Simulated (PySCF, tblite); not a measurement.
**C5H11ClGeO2: geometry, infrared bands and NMR shifts**

Wanted: the infrared bands and NMR shifts of C5H11ClGeO2 (`CC(C)CO[C](=O)[GeH2][Cl]`), by calculation.

Computed with tblite 0.8.0 and PySCF 2.14.0, with density-fitted response routines of our own, on a single molecule in the gas phase. Atoms are numbered from 0 throughout.

**1. Starting geometry**

20 atoms, charge 0, multiplicity 1; geometry from: force field or distance geometry start.

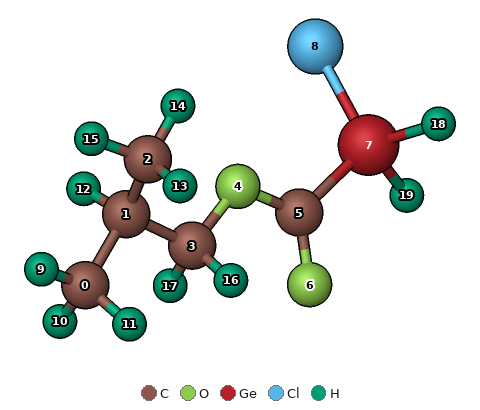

As it starts; carbon brown, oxygen green, germanium red, chlorine blue, hydrogen teal, atoms numbered.

**2. Relaxing the molecule with GFN2-xTB**

What the job is given:

```
{"job": {"kind": "relax", "xc": "GFN2-xTB", "basis": "xTB"}, "charge": 0, "multiplicity": 1}
C     -2.558000    -0.881200    -0.805800
C     -1.448200     0.167900    -0.736400
C     -1.800300     1.216100     0.260800
C     -0.198000    -0.593000    -0.454300
O      0.951600     0.243300    -0.335800
C      2.134100    -0.414100    -0.085300
O      2.087400    -1.663700     0.031800
Ge     3.808700     0.477800     0.103900
Cl     4.115100     2.112300    -1.228100
H     -3.564600    -0.427000    -0.834800
H     -2.396200    -1.567800    -1.660700
H     -2.507100    -1.548900     0.106900
H     -1.382600     0.572700    -1.757800
H     -2.095300     0.828600     1.252100
H     -1.027500     2.016400     0.356900
H     -2.732200     1.728600    -0.130700
H     -0.313300    -1.157300     0.499500
H     -0.023200    -1.346700    -1.248600
H      4.031200     0.850300     1.615000
H      4.913100    -0.603700    -0.180700
```

The run is started by

```console
OMP_NUM_THREADS=1 python probes_run.py task.json out
```

One launch serves the whole session: the jobs run in the order shown.

Log:

```text
step      E/eV     max force
  0    -842.40826    4.910
  1    -842.72055    4.098
  2    -842.81869    1.508
  3    -842.84769    0.495
  4    -842.86914    0.368
  5    -842.88537    0.444
  6    -842.89578    0.263
  7    -842.90338    0.171
  8    -842.90865    0.259
  9    -842.91340    0.255
 10    -842.91844    0.230
 11    -842.92353    0.209
 12    -842.92796    0.159
 13    -842.93165    0.166
 14    -842.93555    0.166
 15    -842.94116    0.261
 16    -842.94883    0.297
 17    -842.95663    0.246
 18    -842.96299    0.185
 19    -842.96868    0.181
 20    -842.97486    0.186
 21    -842.98264    0.217
 22    -842.99130    0.207
 23    -842.99958    0.173
 24    -843.00732    0.198
 25    -843.01489    0.219
 26    -843.02201    0.182
 27    -843.02804    0.161
 28    -843.03305    0.131
 29    -843.03787    0.153
 30    -843.04253    0.157
 31    -843.04644    0.172
 32    -843.04988    0.163
 33    -843.05364    0.135
 34    -843.05798    0.158
 35    -843.06197    0.151
 36    -843.06459    0.093
 37    -843.06609    0.119
 38    -843.06749    0.137
 39    -843.06892    0.106
 40    -843.07136    0.117
 41    -843.07243    0.101
 42    -843.07386    0.076
 43    -843.07474    0.069
 44    -843.07577    0.086
 45    -843.07676    0.101
 46    -843.07775    0.081
 47    -843.07853    0.067
 48    -843.07918    0.070
 49    -843.07980    0.064
 50    -843.08048    0.063
 51    -843.08116    0.063
 52    -843.08171    0.050
 53    -843.08213    0.047
 54    -843.08251    0.054
 55    -843.08291    0.062
 56    -843.08332    0.065
 57    -843.08370    0.058
 58    -843.08400    0.044
 59    -843.08423    0.042
 60    -843.08444    0.050
 61    -843.08466    0.053
 62    -843.08490    0.046
 63    -843.08516    0.049
 64    -843.08543    0.058
 65    -843.08569    0.050
 66    -843.08593    0.047
 67    -843.08615    0.045
 68    -843.08635    0.044
 69    -843.08657    0.045
 70    -843.08682    0.046
 71    -843.08709    0.043
 72    -843.08736    0.043
 73    -843.08760    0.047
 74    -843.08782    0.048
 75    -843.08805    0.044
 76    -843.08833    0.040
 77    -843.08867    0.043
 78    -843.08906    0.052
 79    -843.08942    0.053
 80    -843.08980    0.063
 81    -843.09012    0.048
 82    -843.09049    0.038
 83    -843.09068    0.043
 84    -843.09093    0.047
 85    -843.09109    0.036
 86    -843.09127    0.035
 87    -843.09148    0.044
 88    -843.09176    0.044
 89    -843.09205    0.055
 90    -843.09222    0.038
 91    -843.09250    0.067
 92    -843.09272    0.049
 93    -843.09331    0.044
 94    -843.09354    0.051
 95    -843.09396    0.054
 96    -843.09414    0.030
 97    -843.09437    0.029
 98    -843.09460    0.034
 99    -843.09493    0.047
100    -843.09530    0.051
101    -843.09572    0.050
102    -843.09618    0.050
103    -843.09666    0.068
104    -843.09722    0.055
105    -843.09765    0.053
106    -843.09814    0.050
107    -843.09878    0.065
108    -843.09952    0.077
109    -843.10014    0.063
110    -843.10067    0.052
111    -843.10099    0.108
112    -843.10152    0.144
113    -843.10204    0.077
114    -843.10261    0.053
115    -843.10276    0.056
116    -843.10302    0.070
117    -843.10326    0.062
118    -843.10351    0.058
119    -843.10371    0.027
120    -843.10383    0.081
121    -843.10401    0.029
122    -843.10418    0.030
123    -843.10439    0.029
124    -843.10451    0.033
125    -843.10469    0.035
126    -843.10486    0.022
127    -843.10497    0.031
128    -843.10496    0.112
129    -843.10506    0.032
130    -843.10509    0.016
131    -843.10515    0.011
132    -843.10521    0.017
133    -843.10528    0.020
134    -843.10539    0.023
135    -843.10551    0.025
136    -843.10561    0.019
137    -843.10568    0.017
138    -843.10574    0.022
139    -843.10580    0.028
140    -843.10585    0.029
141    -843.10590    0.021
142    -843.10594    0.015
143    -843.10598    0.015
144    -843.10604    0.018
145    -843.10610    0.017
146    -843.10616    0.020
147    -843.10621    0.026
148    -843.10626    0.021
149    -843.10631    0.017
150    -843.10636    0.014
151    -843.10640    0.018
152    -843.10644    0.028
153    -843.10648    0.014
154    -843.10650    0.047
155    -843.10654    0.015
156    -843.10659    0.020
157    -843.10662    0.022
158    -843.10666    0.019
159    -843.10672    0.015
160    -843.10679    0.027
161    -843.10688    0.043
162    -843.10700    0.051
163    -843.10714    0.051
164    -843.10735    0.033
165    -843.10760    0.063
166    -843.10749    0.187
167    -843.10799    0.034
168    -843.10811    0.024
169    -843.10833    0.027
170    -843.10842    0.027
171    -843.10860    0.052
172    -843.10890    0.069
173    -843.10924    0.042
174    -843.10961    0.045
175    -843.11005    0.046
176    -843.11021    0.111
177    -843.11060    0.097
178    -843.11086    0.044
179    -843.11126    0.059
180    -843.11176    0.070
181    -843.11212    0.049
182    -843.11272    0.050
183    -843.11363    0.062
184    -843.11427    0.095
185    -843.11497    0.072
186    -843.11569    0.202
187    -843.11724    0.080
188    -843.11861    0.083
189    -843.11988    0.091
190    -843.12157    0.090
191    -843.12370    0.285
192    -843.12380    0.205
193    -843.12802    0.219
194    -843.12978    0.131
195    -843.13134    0.227
196    -843.13246    0.112
197    -843.13303    0.142
198    -843.13369    0.073
199    -843.13408    0.047
200    -843.13456    0.041
201    -843.13497    0.060
202    -843.13518    0.065
203    -843.13540    0.038
204    -843.13558    0.025
205    -843.13567    0.033
206    -843.13580    0.036
207    -843.13592    0.034
208    -843.13602    0.024
209    -843.13614    0.026
210    -843.13629    0.035
211    -843.13642    0.029
212    -843.13654    0.023
213    -843.13668    0.020
214    -843.13684    0.024
215    -843.13699    0.025
216    -843.13714    0.021
217    -843.13727    0.024
218    -843.13737    0.028
219    -843.13744    0.024
220    -843.13751    0.019
221    -843.13758    0.019
222    -843.13764    0.024
223    -843.13771    0.033
224    -843.13777    0.032
225    -843.13784    0.028
226    -843.13792    0.019
227    -843.13801    0.022
228    -843.13807    0.021
229    -843.13811    0.018
230    -843.13814    0.016
231    -843.13816    0.013
232    -843.13818    0.014
233    -843.13819    0.014
234    -843.13820    0.015
235    -843.13820    0.015
236    -843.13821    0.015
237    -843.13822    0.014
238    -843.13823    0.013
239    -843.13824    0.013
240    -843.13825    0.013
241    -843.13826    0.013
242    -843.13828    0.013
243    -843.13830    0.011
244    -843.13832    0.009
```

Hardware: 1 thread of Intel Xeon Platinum 8488C, shared host.

Step by step: (not every step is listed)

```
step  energy from step 0 (eV)  largest force (eV/Å)
   0                   0.0000                4.9103
   1                  -0.3123                4.0983
   2                  -0.4104                1.5083
   3                  -0.4394                0.4949
   4                  -0.4609                0.3678
   5                  -0.4771                0.4441
   6                  -0.4875                0.2632
   7                  -0.4951                0.1714
   8                  -0.5004                0.2594
  31                  -0.6382                0.1723
  54                  -0.6742                0.0542
  77                  -0.6804                0.0428
 100                  -0.6870                0.0514
 123                  -0.6961                0.0291
 146                  -0.6979                0.0200
 169                  -0.7001                0.0266
 192                  -0.7155                0.2047
 215                  -0.7287                0.0249
 238                  -0.7300                0.0132
 239                  -0.7300                0.0134
 240                  -0.7300                0.0133
 241                  -0.7300                0.0133
 242                  -0.7300                0.0127
 243                  -0.7300                0.0114
 244                  -0.7301                0.0094
```

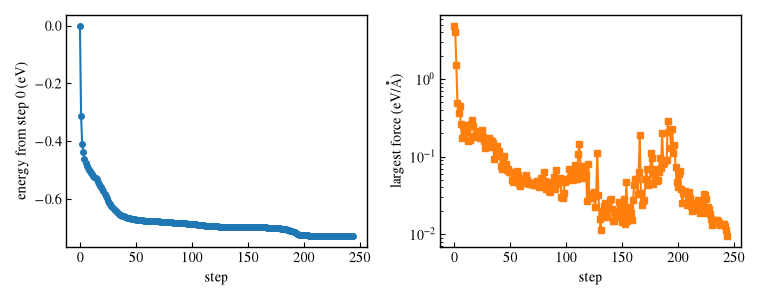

Energy and force, step by step.

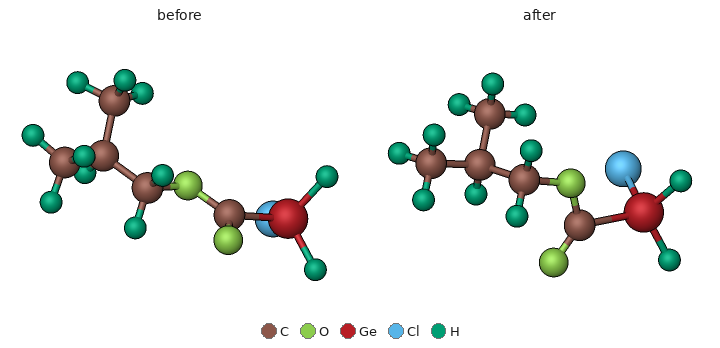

Before and after, at one scale.

Close pairs (by a distance rule), those that changed most:

```
   bond  before (Å)  after (Å)  change (Å)
 C5–Ge7       1.907      2.007      +0.100
  C5–O6       1.256      1.198      -0.058
Ge7–H19       1.572      1.514      -0.058
Ge7–H18       1.572      1.515      -0.057
  O4–C5       1.376      1.322      -0.054
 C2–H15       1.133      1.087      -0.046
 C0–H11       1.132      1.088      -0.044
  C1–C3       1.490      1.532      +0.041
```

The end geometry stands in the next job.

**3. Vibrational analysis with GFN2-xTB**

What the job is given:

```
{"job": {"kind": "ir", "xc": "GFN2-xTB", "basis": "xTB"}, "charge": 0, "multiplicity": 1}
C     -2.519357    -0.783550    -0.879659
C     -1.176081    -0.098347    -0.646999
C     -1.362109     1.264253     0.014645
C     -0.286257    -0.996570     0.217477
O      1.005907    -0.412228     0.427985
C      1.914108    -0.534929    -0.524248
O      1.793918    -1.148084    -1.546104
Ge     3.486587     0.559607     0.073955
Cl     3.014970     2.561801    -0.364543
H     -3.152228    -0.160279    -1.505965
H     -2.383439    -1.741763    -1.375114
H     -3.031160    -0.952082     0.065667
H     -0.675169     0.038931    -1.611392
H     -1.882521     1.156265     0.964000
H     -0.399945     1.736771     0.200878
H     -1.946643     1.917501    -0.628019
H     -0.711204    -1.122887     1.215208
H     -0.154611    -1.972315    -0.260441
H      3.681870     0.470178     1.573773
H      4.778218     0.228404    -0.643230
```

Log:

```text
mode    cm-1     km/mol
  1      20.9      0.51
  2      34.1      0.60
  3      46.5      0.81
  4      68.3      1.34
  5     104.1      3.83
  6     140.3      0.39
  7     199.0      0.03
  8     219.3      0.53
  9     248.6      6.64
 10     283.6      1.84
 11     302.6     21.03
 12     360.5      9.23
 13     378.8     43.96
 14     424.5     42.21
 15     428.8     10.54
 16     482.1      1.05
 17     566.1     52.97
 18     603.7     13.36
 19     653.6    334.12
 20     761.9     93.94
 21     780.4    165.42
 22     869.6      6.73
 23     912.4      1.99
 24     952.4      1.43
 25     967.9     11.18
 26     991.2      9.04
 27     998.9      5.48
 28    1114.8    203.71
 29    1154.7      2.31
 30    1169.7     19.25
 31    1185.9      1.93
 32    1239.7     14.85
 33    1289.8      3.47
 34    1330.6      5.89
 35    1337.7      3.01
 36    1409.3      5.43
 37    1421.1      5.06
 38    1435.3      0.81
 39    1491.9      0.16
 40    1494.4      1.52
 41    1502.0      2.83
 42    1504.0      5.04
 43    1766.2    340.96
 44    1847.3    165.91
 45    1921.6    513.41
 46    2944.4     17.61
 47    2950.7     19.79
 48    2982.4     20.79
 49    3028.9      2.21
 50    3034.4     66.51
 51    3035.7     29.81
 52    3040.6     19.37
 53    3046.3     20.84
 54    3049.2     41.45
```

The strongest bands and the atoms that carry them (share of the mass-weighted mode):

```
cm⁻¹  km/mol                                atoms
 654   334.1          H18 47 %, H19 32 %, C5 13 %
 762    93.9  O4 20 %, C5 20 %, O6 17 %, H19 14 %
 780   165.4                   H19 37 %, H18 36 %
1115   203.7                     C5 41 %, O4 35 %
1766   341.0                     C5 58 %, O6 36 %
1847   165.9                   H18 58 %, H19 38 %
1922   513.4                   H19 57 %, H18 40 %
3034    66.5         H11 37 %, H14 25 %, H13 25 %
```

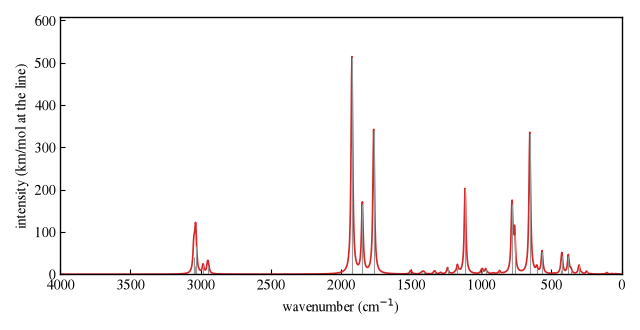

The infrared spectrum from these modes, unscaled. Lines are broadened to a width of 14 cm⁻¹ (Lorentzian).

**4. Nuclear shieldings: PBE0/pcSseg-1**

Settings changed since step 3:

```diff
@@ -1,2 +1,2 @@
-{"job": {"kind": "ir", "xc": "GFN2-xTB", "basis": "xTB"}, "charge": 0, "multiplicity": 1}
+{"job": {"kind": "nmr", "xc": "PBE0", "basis": "pcSseg-1"}, "charge": 0, "multiplicity": 1}
 C     -2.519357    -0.783550    -0.879659
```

Method: GIAO PBE0/pcSseg-1 NMR shielding, non-relativistic, gas phase.

Log:

```text
coarse grid: 77184 points
cycle   1  E = -2883.5527680399  dE =  4.900e-01  |g| = 1.254e+00  |ddm| = 4.009e+00
cycle   2  E = -2883.0826999544  dE =  4.701e-01  |g| = 1.992e+00  |ddm| = 1.974e+00
cycle   3  E = -2883.7247501498  dE = -6.421e-01  |g| = 4.685e-01  |ddm| = 1.521e+00
cycle   4  E = -2883.7617866578  dE = -3.704e-02  |g| = 1.357e-01  |ddm| = 3.424e-01
cycle   5  E = -2883.7645022217  dE = -2.716e-03  |g| = 4.653e-02  |ddm| = 9.746e-02
cycle   6  E = -2883.7648591221  dE = -3.569e-04  |g| = 9.372e-03  |ddm| = 3.004e-02
cycle   7  E = -2883.7648744916  dE = -1.537e-05  |g| = 1.845e-03  |ddm| = 8.443e-03
cycle   8  E = -2883.7648751974  dE = -7.058e-07  |g| = 5.464e-04  |ddm| = 1.936e-03
final grid: 162336 points
cycle   9  E = -2883.7648177860  dE = -2.499e-08  |g| = 7.576e-04  |ddm| = 1.936e-03
cycle  10  E = -2883.7648175782  dE =  2.079e-07  |g| = 1.318e-03  |ddm| = 1.361e-03
cycle  11  E = -2883.7648178927  dE = -3.145e-07  |g| = 2.334e-04  |ddm| = 8.774e-04
cycle  12  E = -2883.7648179035  dE = -1.085e-08  |g| = 2.000e-05  |ddm| = 1.603e-04
cycle  13  E = -2883.7648179036  dE = -5.548e-11  |g| = 4.943e-06  |ddm| = 1.515e-05
converged SCF energy = -2883.7648179036

GIAO shielding tensors (ppm)
atom      isotropic    diamagn.    paramagn.     s11        s22        s33       span
  0 C      166.896     247.139     -80.243    152.463    158.081    190.145     37.683
  1 C      155.423     249.850     -94.427    141.632    159.995    164.642     23.010
  2 C      165.925     249.888     -83.963    151.837    159.638    186.299     34.463
  3 C      113.127     248.911    -135.784     70.206    118.293    150.880     80.674
  4 O       95.462     404.129    -308.667    -86.162    168.666    203.880    290.042
  5 C        6.931     251.671    -244.740    -90.062     45.849     65.006    155.068
  6 O     -148.772     404.773    -553.545   -468.221   -247.878    269.784    738.005
  7 Ge    1417.964    2751.551   -1333.587   1336.022   1419.614   1498.258    162.235
  8 Cl    1043.524    1148.336    -104.813    991.822   1030.218   1108.532    116.710
  9 H       30.577      29.203       1.374     26.181     28.051     37.499     11.318
 10 H       30.684      29.852       0.832     25.651     28.549     37.851     12.200
 11 H       31.253      30.168       1.085     27.492     29.150     37.116      9.624
 12 H       29.614      35.038      -5.424     25.987     29.201     33.653      7.666
 13 H       31.233      32.324      -1.091     27.924     28.858     36.917      8.993
 14 H       29.929      33.197      -3.268     23.525     29.608     36.653     13.128
 15 H       30.682      31.442      -0.760     26.629     28.082     37.335     10.707
 16 H       28.481      32.987      -4.506     23.528     29.404     32.511      8.983
 17 H       26.758      33.422      -6.664     22.049     28.473     29.752      7.703
 18 H       26.190      26.806      -0.616     20.400     20.940     37.229     16.829
 19 H       26.397      25.547       0.850     19.635     21.365     38.193     18.559
```

Wall time 60 s (1 thread of Intel Xeon Platinum 8488C, shared host); peak memory 1.1 GiB.

Shifts follow as δ = σ(reference) − σ, with reference shieldings (ppm) from runs at the same level and on the same kind of geometry: 1H TMS 31.72, 13C TMS 186.9, 17O H2O 336.1, 73Ge GeMe4 1331, 35Cl HCl 950. The references are single molecules in the gas phase, so shifts against H2O, NH3, PH3, H3PO4 or CFCl3 are not on the usual liquid scales and can be off by tens of ppm. Atoms listed in one row are averaged.

```
                      atoms                              environment  σ (ppm)  δ (ppm)
                         C5                          carbonyl carbon      6.9    180.0
                         C3                      sp3 CH2 bonded to O    113.1     73.8
                         C1                                   sp3 CH    155.4     31.5
                     C0, C2                            methyl carbon    166.4     20.5
                   H18, H19  hydrogen on a germanium bonded to C, Cl    26.29     5.42
                   H16, H17       hydrogen on an sp3 CH2 bonded to O    27.62     4.10
                        H12                    hydrogen on an sp3 CH    29.61     2.10
H9, H10, H11, H13, H14, H15              hydrogen on a methyl carbon    30.73     0.99
                         O6                    ester carbonyl oxygen   -148.8    484.9
                         O4                      ester alkoxy oxygen     95.5    240.6
                        Ge7           germanium bonded to C, Cl, 2 H     1418      -87
                        Cl8                    chlorine bonded to Ge     1044      -94
```

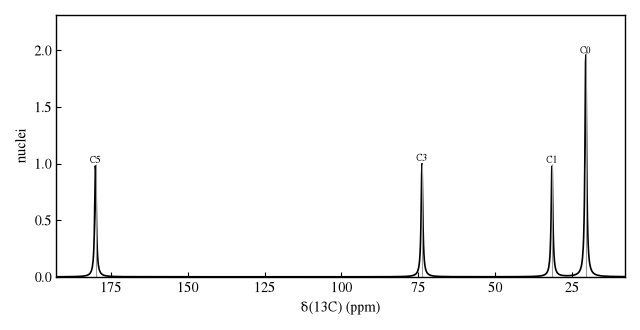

13C lines at the computed shifts, without couplings. Lines are broadened to a width of 0.64 ppm (Lorentzian).

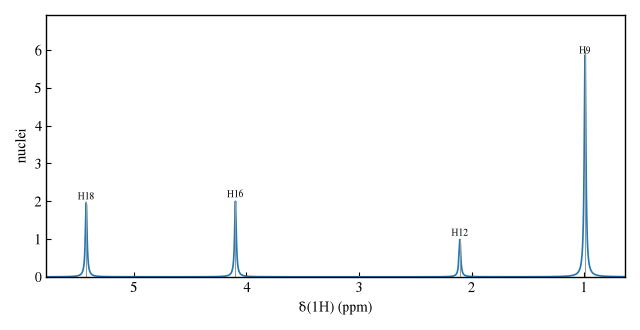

1H lines at the computed shifts, without couplings. Lines are broadened to a width of 0.02 ppm (Lorentzian).

The run also stored atomic charges by several schemes (e):

```
 atoms  Mulliken    IAO  Hirshfeld  ESP fit
C0, C2     -0.22  -0.42      -0.12    -0.57
    C1     -0.43  -0.10      -0.02     0.36
    C3      0.12  -0.07       0.01    -0.13
    O4     -0.46  -0.33      -0.09    -0.35
    C5      0.22   0.31       0.13     0.65
    O6     -0.39  -0.43      -0.24    -0.51
   Ge7      0.58   0.65       0.35     0.12
   Cl8     -0.32  -0.31      -0.15    -0.17
```

ESP fit charges:

C0 -0.64; C1 0.36; C2 -0.50; C3 -0.13; O4 -0.35; C5 0.65; O6 -0.51; Ge7 0.12; Cl8 -0.17; H9 0.18; H10 0.15; H11 0.16; H12 0.04; H13 0.14; H14 0.11; H15 0.13; H16 0.13; H17 0.13; H18 0.00; H19 0.01

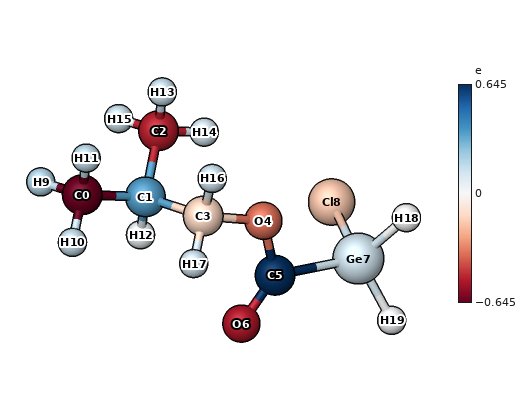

ESP fit charges, as colours on the atoms.

Mayer bond orders: C0–C1 1.04, C1–C2 1.02, C1–C3 1.00, C3–O4 0.81, O4–C5 1.08, C5–O6 1.89, C5–Ge7 0.74, Ge7–Cl8 0.97.

**5. Outcome**

```
                                                               quantity                        value
                              strongest single infrared mode (GFN2-xTB)        1922 cm⁻¹, 513 km/mol
                                           zero-point energy (GFN2-xTB)                93.7 kcal/mol
13C shifts against TMS (PBE0/pcSseg-1, means over atoms taken as alike)  180.0, 73.8, 31.5, 20.5 ppm
 1H shifts against TMS (PBE0/pcSseg-1, means over atoms taken as alike)   5.42, 4.10, 2.10, 0.99 ppm
                                 17O shifts against H2O (PBE0/pcSseg-1)             484.9, 240.6 ppm
                              73Ge shifts against GeMe4 (PBE0/pcSseg-1)                      -87 ppm
                                35Cl shifts against HCl (PBE0/pcSseg-1)                      -94 ppm
```

**Reading.** Over 244 steps the energy fell by 0.730 eV; of the close pairs, C5–Ge7 changed most, 1.907 to 2.007 Å. No mode is imaginary among the 54: a minimum at this level. The strongest single mode, at 1922 cm⁻¹, moves mainly H19 and H18. Unscaled tight-binding wavenumbers are off by several per cent, some by more. Its intensities can rank the bands wrongly. At PBE0/pcSseg-1: Shielding is most anisotropic at O6 (span 738 ppm, paramagnetic term -554 ppm). Spin-orbit coupling is left out, which matters for shieldings and couplings at and beside the heavy atoms.
